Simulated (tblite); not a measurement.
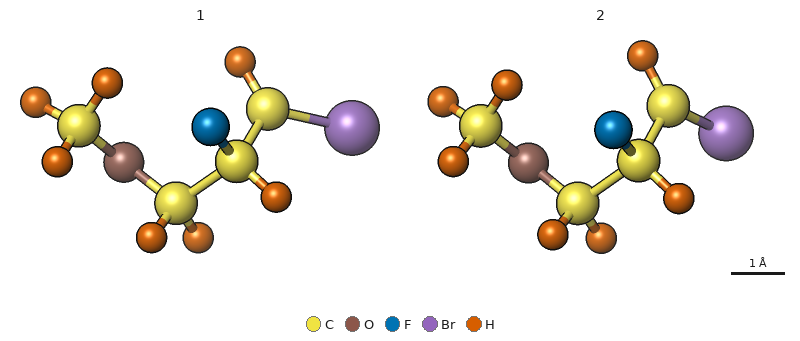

Two geometries of C4H7BrFO (multiplicity 2), drawn at one scale. One is the start of a relaxation, the other its converged end. The picture is a ball-and-stick view, seen at a tilt.

Theory: GFN2-xTB geometry optimisation, gas phase in tblite. 

**Which geometry has the lower energy?**

Structure 2 is the relaxed one. The largest move after the best rigid fit is that of the Br atom, 0.66 Å. Largest moves by element: Br 0.66 Å, H 0.35 Å, F 0.15 Å, C 0.14 Å, O 0.09 Å. Among the contacts that change: C–O 1.420 → 1.392 Å, C–O 1.440 → 1.412 Å, C–C 1.541 → 1.564 Å, C–H 1.077 → 1.099 Å. Bond angles that change, for instance: C–C–H 110.5° → 107.1°, H–C–H 106.8° → 109.8°, C–C–H 109.5° → 107.2°. After 59 geometry steps the energy has fallen by 2.26 kcal/mol.

Cost: the GFN2-xTB geometry optimisation behind this (14 atoms in its input) took 0.35 s of wall time on one thread of Arm Neoverse V1, with a peak memory of 0.18 GiB. The host was shared, so the time is rough.
